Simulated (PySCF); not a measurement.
```xyz
17

N     3.3184   -0.7416   -0.0786
C     2.2752   -0.3570    0.2428
C     0.9573    0.0690    0.6886
C    -0.1502   -0.9790    0.4467
C    -1.4129   -0.1370    0.7208
C    -0.9689    0.5937   -0.5663
C    -0.4623   -0.7820   -1.0516
C     0.3165    1.2681   -0.0962
Cl    1.3006    1.8895   -1.4446
H     1.0404    0.3181    1.7590
H     0.0158   -1.9674    0.8944
H    -2.3376   -0.7112    0.5720
H    -1.4708    0.4355    1.6611
H    -1.6472    1.2214   -1.1580
H     0.3690   -0.8038   -1.7723
H    -1.2823   -1.4295   -1.3912
H     0.1321    2.1253    0.5635
```

Geometry: PBE0-D3(BJ)/def2-SVP.

All numbers below come from PBE0/pcSseg-1, SCF density, in a chloroform solvent model, non-relativistic in PySCF 2.14.0.

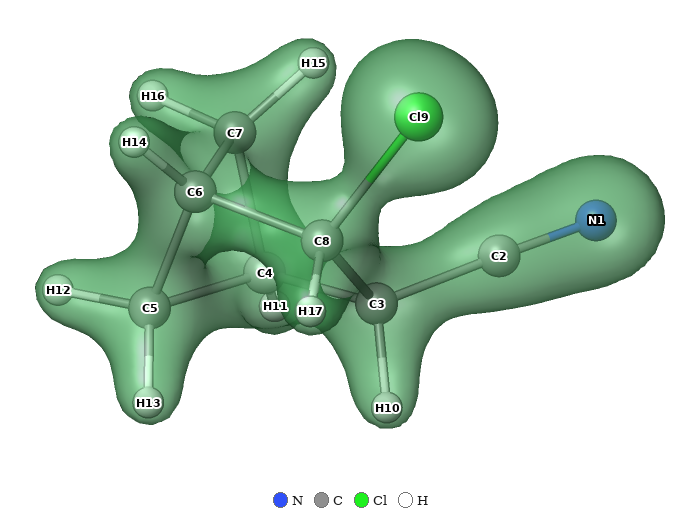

C7H8ClN. Isosurface of the total electron density at 1 e/Å³ (green), seen from one side.

> What does this surface tell about the bonding?

At this value the surface is in one piece. It bridges the sampled C–N (1.16 Å), C–C (1.46 Å), C–Cl (1.78 Å) and C–H (1.10 Å) contacts, where the density stays above the isovalue. On the grid the lowest density along these lines, outside the cores, is 3.3 e/Å³ (C–N, 1.16 Å), 1.8 e/Å³ (C–C, 1.46 Å), 1.3 e/Å³ (C–Cl, 1.78 Å) and 1.9 e/Å³ (C–H, 1.10 Å).

The PBE0/pcSseg-1 NMR shielding run behind this (17 atoms in its input) took 2.3 min of wall time on one thread of Intel Xeon at 2.5 GHz, with a peak memory of 1.1 GiB. The host was shared with other jobs, which can slow a run.
